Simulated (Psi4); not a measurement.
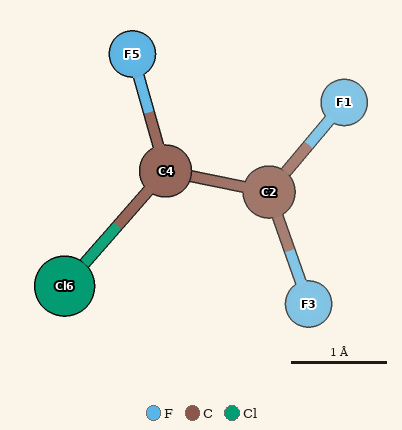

Figure 1. The structure as given in the input (ball-and-stick view, seen at a tilt; atoms are numbered from 1 in the order of the input). Bond lengths as drawn: C–C 1.31 Å, C–Cl 1.70 Å and C–F 1.30 to 1.32 Å.

**Frequency calculation of C₂ClF₃ (part 1 of 4)**

The run: frequency calculation of C₂ClF₃. Method and program: HF/6-31G**, RHF (Psi4 1.11).

The geometry was optimised with hf/6-31G**.

Input (input.in):
```
memory 1.6 GB

molecule geom {
  0 1
  F
  C 1 R2
  F 2 R3 1 A3
  C 2 R4 3 A4 1 D4
  F 4 R5 2 A5 3 D5
  Cl 4 R6 2 A6 3 D6

  R2 = 1.297607
  R3 = 1.296889
  A3 = 112.38018
  R4 = 1.305524
  A4 = 124.16208
  D4 = 179.99198
  R5 = 1.316856
  A5 = 120.16517
  D5 = -179.99971
  R6 = 1.704395
  A6 = 124.76563
  D6 = 0.00976
  units angstrom
  symmetry c1
}

set basis 6-31G**
set t 400.0
set rotational_symmetry_number 1
set scf_type pk

e_tot = freq("hf")
print_variables()
```

Launched with:
```bash
psi4 input.in input.out -n 1
```

Log:
```
Psi4 1.11 release

gradient() will perform analytic gradient computation.

   => Loading Basis Set <=

    Name: 6-31G**
    Role: ORBITAL
    Keyword: BASIS

         ---------------------------------------------------------
                                   SCF
                              RHF Reference
                        1 Threads,   1525 MiB Core
         ---------------------------------------------------------

  ==> Geometry <==

    Molecular point group: c1
    Full point group: C1

    Geometry (in Angstrom), charge = 0, multiplicity = 1:

       Center              X                  Y                   Z               Mass
    ------------   -----------------  -----------------  -----------------  -----------------
         F            0.000080065461    -0.628140663522    -1.993338431483    18.998403162730
         C            0.000080065461    -0.628140663522    -0.695731431483    12.000000000000
         F            0.000080065461    -1.827345130601    -0.201940256531    18.998403162730
         C           -0.000071144226     0.461048463257     0.024032375483    12.000000000000
         F           -0.000064058717     1.640805897987    -0.561016442894    18.998403162730
         CL          -0.000055256983     0.499951304594     1.727983338600    34.968852682000

  Running in c1 symmetry.

  Rotational constants: A =      0.15417  B =      0.07620  C =      0.05099 [cm^-1]
  Rotational constants: A =   4621.80049  B =   2284.35105  C =   1528.75516 [MHz]
  Nuclear repulsion =  297.078185035744980

  Charge       = 0
  Multiplicity = 1
  Electrons    = 56
  Nalpha       = 28
  Nbeta        = 28

  ==> Algorithm <==

  SCF Algorithm Type is PK.
  DIIS enabled.
  MOM disabled.
  Fractional occupation disabled.
  Guess Type is SAD.
  Energy threshold   = 1.00e-08
  Density threshold  = 1.00e-08
  Integral threshold = 1.00e-12

  ==> Primary Basis <==

  Basis Set: 6-31G**
    Blend: 6-31G**
    Number of shells: 38
    Number of basis functions: 94
    Number of Cartesian functions: 94
    Spherical Harmonics?: false
    Max angular momentum: 2

  ==> Integral Setup <==

  Using in-core PK algorithm.
   Calculation information:
      Number of atoms:                   6
      Number of AO shells:              38
      Number of primitives:            102
      Number of atomic orbitals:        94
      Number of basis functions:        94

      Integral cutoff                 1.00e-12
      Number of threads:                 1

  Performing in-core PK
  Using 19940690 doubles for integral storage.
  We computed 233085 shell quartets total.
  Whereas there are 274911 unique shell quartets.

  ==> DiskJK: Disk-Based J/K Matrices <==

    J tasked:                  Yes
    K tasked:                  Yes
    wK tasked:                  No
    Memory [MiB]:             1144
    Schwarz Cutoff:          1E-12

  Minimum eigenvalue in the overlap matrix is 2.2524746594E-03.
  Reciprocal condition number of the overlap matrix is 3.5015243558E-04.
    Using symmetric orthogonalization.

  ==> Pre-Iterations <==

  SCF Guess: Superposition of Atomic Densities via on-the-fly atomic UHF (no occupation information).

   -------------------------
    Irrep   Nso     Nmo
   -------------------------
     A         94      94
   -------------------------
    Total      94      94
   -------------------------

  ==> Iterations <==

                        Total Energy        Delta E     RMS |[F,P]|

   @RHF iter SAD:  -833.15344032967698   -8.33153e+02   0.00000e+00
   @RHF iter   1:  -833.38771463179819   -2.34274e-01   4.41337e-03 DIIS/ADIIS
   @RHF iter   2:  -833.44316095171735   -5.54463e-02   2.38054e-03 DIIS/ADIIS
   @RHF iter   3:  -833.46120670721541   -1.80458e-02   4.64949e-04 DIIS/ADIIS
   @RHF iter   4:  -833.46240984086990   -1.20313e-03   1.18421e-04 DIIS/ADIIS
   @RHF iter   5:  -833.46253524218162   -1.25401e-04   3.56798e-05 DIIS
   @RHF iter   6:  -833.46254658516398   -1.13430e-05   1.02917e-05 DIIS
   @RHF iter   7:  -833.46254750267906   -9.17515e-07   2.96022e-06 DIIS
   @RHF iter   8:  -833.46254755212772   -4.94487e-08   6.43856e-07 DIIS
   @RHF iter   9:  -833.46254755575160   -3.62388e-09   1.91557e-07 DIIS
   @RHF iter  10:  -833.46254755614154   -3.89946e-10   6.39335e-08 DIIS
   @RHF iter  11:  -833.46254755619111   -4.95675e-11   1.81881e-08 DIIS
   @RHF iter  12:  -833.46254755619179   -6.82121e-13   7.39013e-09 DIIS
  Energy and wave function converged.

  ==> Post-Iterations <==

    Orbital Energies [Eh]
    ---------------------

    Doubly Occupied:

       1A   -104.866748     2A    -26.376089     3A    -26.373267
       4A    -26.353110     5A    -11.449183     6A    -11.401268
       7A    -10.600653     8A     -8.070214     9A     -8.066493
      10A     -8.066318    11A     -1.735333    12A     -1.675652
      13A     -1.665472    14A     -1.197854    15A     -1.067939
      16A     -0.901431    17A     -0.835179    18A     -0.819547
      19A     -0.795802    20A     -0.730545    21A     -0.729540
      22A     -0.710304    23A     -0.707851    24A     -0.682728
      25A     -0.606799    26A     -0.532369    27A     -0.499551
      28A     -0.383636

    Virtual:

      29A      0.185814    30A      0.189894    31A      0.278205
      32A      0.351567    33A      0.434889    34A      0.535089
      35A      0.557984    36A      0.605783    37A      0.619930
      38A      0.700752    39A      0.702169    40A      0.724951
      41A      0.770977    42A      0.808953    43A      0.823356
      44A      0.863456    45A      1.055206    46A      1.086135
      47A      1.102287    48A      1.118093    49A      1.205693
      50A      1.264507    51A      1.322280    52A      1.351670
      53A      1.393709    54A      1.437998    55A      1.480422
      56A      1.536385    57A      1.616512    58A      1.623302
      59A      1.637389    60A      1.641043    61A      1.660730
      62A      1.740395    63A      1.830401    64A      1.873932
      65A      1.962750    66A      2.013957    67A      2.042750
      68A      2.101909    69A      2.115808    70A      2.116881
      71A      2.180924    72A      2.216199    73A      2.267668
      74A      2.288048    75A      2.324089    76A      2.365072
      77A      2.404240    78A      2.504634    79A      2.653725
      80A      2.689754    81A      2.870716    82A      2.904462
      83A      2.994527    84A      3.180372    85A      3.350676
      86A      3.405228    87A      3.502144    88A      3.596129
      89A      4.389718    90A      4.553932    91A      4.728130
      92A      4.820904    93A      5.326592    94A      5.992907

    Final Occupation by Irrep:
              A
    DOCC [    28 ]
    NA   [    28 ]
    NB   [    28 ]

  @RHF Final Energy:  -833.46254755619179

   => Energetics <=

    Nuclear Repulsion Energy =            297.0781850357449798
    One-Electron Energy =               -1745.2797104999699513
    Two-Electron Energy =                 614.7389779080331209
    Total Energy =                       -833.4625475561917938

Computation Completed

Properties will be evaluated at   0.000000,   0.000000,   0.000000 [a0]

Properties computed using the SCF density matrix

 Multipole Moments:

 ------------------------------------------------------------------------------------
     Multipole            Electronic (a.u.)      Nuclear  (a.u.)        Total (a.u.)
 ------------------------------------------------------------------------------------

 L = 1.  Multiply by 2.5417464519 to convert [e a0] to [Debye]
 Dipole X            :          0.0000674           -0.0000400            0.0000274
 Dipole Y            :         -0.4673102            0.3108598           -0.1564504
 Dipole Z            :         -0.9345776            1.0183096            0.0837321
 Magnitude           :                                                    0.1774480

 ------------------------------------------------------------------------------------

	total time  =          2 seconds =       0.03 minutes

         ------------------------------------------------------------
                                   SCF GRAD
         ------------------------------------------------------------

  ==> Geometry <==

    Molecular point group: c1
    Full point group: C1

    Geometry (in Angstrom), charge = 0, multiplicity = 1:

       Center              X                  Y                   Z               Mass
    ------------   -----------------  -----------------  -----------------  -----------------
         F            0.000080065461    -0.628140663522    -1.993338431483    18.998403162730
         C            0.000080065461    -0.628140663522    -0.695731431483    12.000000000000
         F            0.000080065461    -1.827345130601    -0.201940256531    18.998403162730
         C           -0.000071144226     0.461048463257     0.024032375483    12.000000000000
         F           -0.000064058717     1.640805897987    -0.561016442894    18.998403162730
         CL          -0.000055256983     0.499951304594     1.727983338600    34.968852682000

  Nuclear repulsion =  297.078185035744980

  ==> Basis Set <==

  Basis Set: 6-31G**
    Blend: 6-31G**
    Number of shells: 38
    Number of basis functions: 94
    Number of Cartesian functions: 94
    Spherical Harmonics?: false
    Max angular momentum: 2

  ==> DirectJKGrad: Integral-Direct SCF Gradients <==

    Gradient:                    1
    J tasked:                  Yes
    K tasked:                  Yes
    wK tasked:                  No
    Integrals threads:           1
    Schwarz Cutoff:          1E-12

  -Total Gradient:
     Atom            X                  Y                   Z
    ------   -----------------  -----------------  -----------------
       1       -0.000003856909     0.000013188287    -0.000118280779
       2        0.000015730617     0.000118867510     0.000073384862
       3       -0.000003967450    -0.000135281603     0.000069295338
       4       -0.000013733052    -0.000076653651    -0.000178670883
       5        0.000003179240     0.000078421539    -0.000018676532
       6        0.000002647555     0.000001457916     0.000172947984

	total time  =          2 seconds =       0.03 minutes

  Based on options and gradient (rms=8.55E-05), recommend projecting translations and projecting rotations.
hessian() will perform analytic frequency computation.

   => Loading Basis Set <=

    Name: 6-31G**
    Role: ORBITAL
    Keyword: BASIS

         ---------------------------------------------------------
                                   SCF
                              RHF Reference
                        1 Threads,   1525 MiB Core
         ---------------------------------------------------------

  ==> Geometry <==

    Molecular point group: c1
    Full point group: C1

    Geometry (in Angstrom), charge = 0, multiplicity = 1:

       Center              X                  Y                   Z               Mass
    ------------   -----------------  -----------------  -----------------  -----------------
         F            0.000080065461    -0.628140663522    -1.993338431483    18.998403162730
         C            0.000080065461    -0.628140663522    -0.695731431483    12.000000000000
         F            0.000080065461    -1.827345130601    -0.201940256531    18.998403162730
         C           -0.000071144226     0.461048463257     0.024032375483    12.000000000000
         F           -0.000064058717     1.640805897987    -0.561016442894    18.998403162730
         CL          -0.000055256983     0.499951304594     1.727983338600    34.968852682000

  Running in c1 symmetry.

  Rotational constants: A =      0.15417  B =      0.07620  C =      0.05099 [cm^-1]
  Rotational constants: A =   4621.80049  B =   2284.35105  C =   1528.75516 [MHz]
  Nuclear repulsion =  297.078185035744980

  Charge       = 0
  Multiplicity = 1
  Electrons    = 56
  Nalpha       = 28
  Nbeta        = 28

  ==> Algorithm <==

  SCF Algorithm Type is PK.
  DIIS enabled.
  MOM disabled.
  Fractional occupation disabled.
  Guess Type is SAD.
  Energy threshold   = 1.00e-08
  Density threshold  = 1.00e-08
  Integral threshold = 1.00e-12

  ==> Primary Basis <==

  Basis Set: 6-31G**
    Blend: 6-31G**
    Number of shells: 38
    Number of basis functions: 94
    Number of Cartesian functions: 94
    Spherical Harmonics?: false
    Max angular momentum: 2

  ==> Integral Setup <==

  Using in-core PK algorithm.
   Calculation information:
      Number of atoms:                   6
      Number of AO shells:              38
      Number of primitives:            102
      Number of atomic orbitals:        94
      Number of basis functions:        94

      Integral cutoff                 1.00e-12
      Number of threads:                 1

  Performing in-core PK
  Using 19940690 doubles for integral storage.
  We computed 233085 shell quartets total.
  Whereas there are 274911 unique shell quartets.

  ==> DiskJK: Disk-Based J/K Matrices <==

    J tasked:                  Yes
    K tasked:                  Yes
    wK tasked:                  No
    Memory [MiB]:             1144
    Schwarz Cutoff:          1E-12

  Minimum eigenvalue in the overlap matrix is 2.2524746594E-03.
  Reciprocal condition number of the overlap matrix is 3.5015243558E-04.
    Using symmetric orthogonalization.

  ==> Pre-Iterations <==

  SCF Guess: Superposition of Atomic Densities via on-the-fly atomic UHF (no occupation information).

   -------------------------
    Irrep   Nso     Nmo
   -------------------------
     A         94      94
   -------------------------
    Total      94      94
   -------------------------

  ==> Iterations <==

                        Total Energy        Delta E     RMS |[F,P]|

   @RHF iter SAD:  -833.15344032967641   -8.33153e+02   0.00000e+00
   @RHF iter   1:  -833.38771463180080   -2.34274e-01   4.41337e-03 DIIS/ADIIS
   @RHF iter   2:  -833.44316095171791   -5.54463e-02   2.38054e-03 DIIS/ADIIS
   @RHF iter   3:  -833.46120670721643   -1.80458e-02   4.64949e-04 DIIS/ADIIS
   @RHF iter   4:  -833.46240984087160   -1.20313e-03   1.18421e-04 DIIS/ADIIS
   @RHF iter   5:  -833.46253524218412   -1.25401e-04   3.56798e-05 DIIS
   @RHF iter   6:  -833.46254658516614   -1.13430e-05   1.02917e-05 DIIS
   @RHF iter   7:  -833.46254750268088   -9.17515e-07   2.96022e-06 DIIS
   @RHF iter   8:  -833.46254755212999   -4.94491e-08   6.43856e-07 DIIS
   @RHF iter   9:  -833.46254755575376   -3.62377e-09   1.91557e-07 DIIS
   @RHF iter  10:  -833.46254755614359   -3.89832e-10   6.39335e-08 DIIS
   @RHF iter  11:  -833.46254755619248   -4.88853e-11   1.81881e-08 DIIS
   @RHF iter  12:  -833.46254755619498   -2.50111e-12   7.39013e-09 DIIS
  Energy and wave function converged.

  ==> Post-Iterations <==

    Orbital Energies [Eh]
    ---------------------

    Doubly Occupied:

       1A   -104.866748     2A    -26.376089     3A    -26.373267
       4A    -26.353110     5A    -11.449183     6A    -11.401268
       7A    -10.600653     8A     -8.070214     9A     -8.066493
      10A     -8.066318    11A     -1.735333    12A     -1.675652
      13A     -1.665472    14A     -1.197854    15A     -1.067939
      16A     -0.901431    17A     -0.835179    18A     -0.819547
      19A     -0.795802    20A     -0.730545    21A     -0.729540
      22A     -0.710304    23A     -0.707851    24A     -0.682728
      25A     -0.606799    26A     -0.532369    27A     -0.499551
      28A     -0.383636

    Virtual:

      29A      0.185814    30A      0.189894    31A      0.278205
      32A      0.351567    33A      0.434889    34A      0.535089
      35A      0.557984    36A      0.605783    37A      0.619930
      38A      0.700752    39A      0.702169    40A      0.724951
      41A      0.770977    42A      0.808953    43A      0.823356
      44A      0.863456    45A      1.055206    46A      1.086135
      47A      1.102287    48A      1.118093    49A      1.205693
      50A      1.264507    51A      1.322280    52A      1.351670
      53A      1.393709    54A      1.437998    55A      1.480422
      56A      1.536385    57A      1.616512    58A      1.623302
      59A      1.637389    60A      1.641043    61A      1.660730
      62A      1.740395    63A      1.830401    64A      1.873932
      65A      1.962750    66A      2.013957    67A      2.042750
      68A      2.101909    69A      2.115808    70A      2.116881
      71A      2.180924    72A      2.216199    73A      2.267668
      74A      2.288048    75A      2.324089    76A      2.365072
      77A      2.404240    78A      2.504634    79A      2.653725
      80A      2.689754    81A      2.870716    82A      2.904462
      83A      2.994527    84A      3.180372    85A      3.350676
      86A      3.405228    87A      3.502144    88A      3.596129
      89A      4.389718    90A      4.553932    91A      4.728130
      92A      4.820904    93A      5.326592    94A      5.992907

    Final Occupation by Irrep:
              A
    DOCC [    28 ]
    NA   [    28 ]
    NB   [    28 ]

  @RHF Final Energy:  -833.46254755619498

   => Energetics <=

    Nuclear Repulsion Energy =            297.0781850357449798
    One-Electron Energy =               -1745.2797104999731346
    Two-Electron Energy =                 614.7389779080331209
    Total Energy =                       -833.4625475561949770

Computation Completed

Properties will be evaluated at   0.000000,   0.000000,   0.000000 [a0]

Properties computed using the SCF density matrix

 Multipole Moments:

 ------------------------------------------------------------------------------------
     Multipole            Electronic (a.u.)      Nuclear  (a.u.)        Total (a.u.)
 ------------------------------------------------------------------------------------

 L = 1.  Multiply by 2.5417464519 to convert [e a0] to [Debye]
 Dipole X            :          0.0000674           -0.0000400            0.0000274
 Dipole Y            :         -0.4673102            0.3108598           -0.1564504
 Dipole Z            :         -0.9345776            1.0183096            0.0837321
 Magnitude           :                                                    0.1774480

 ------------------------------------------------------------------------------------

	total time  =          1 seconds =       0.02 minutes
```

The Psi4 run behind this (6 atoms in its input) took 51 s of wall time on one thread of Intel Xeon 6975P-C (Granite Rapids). The host was shared with other jobs.
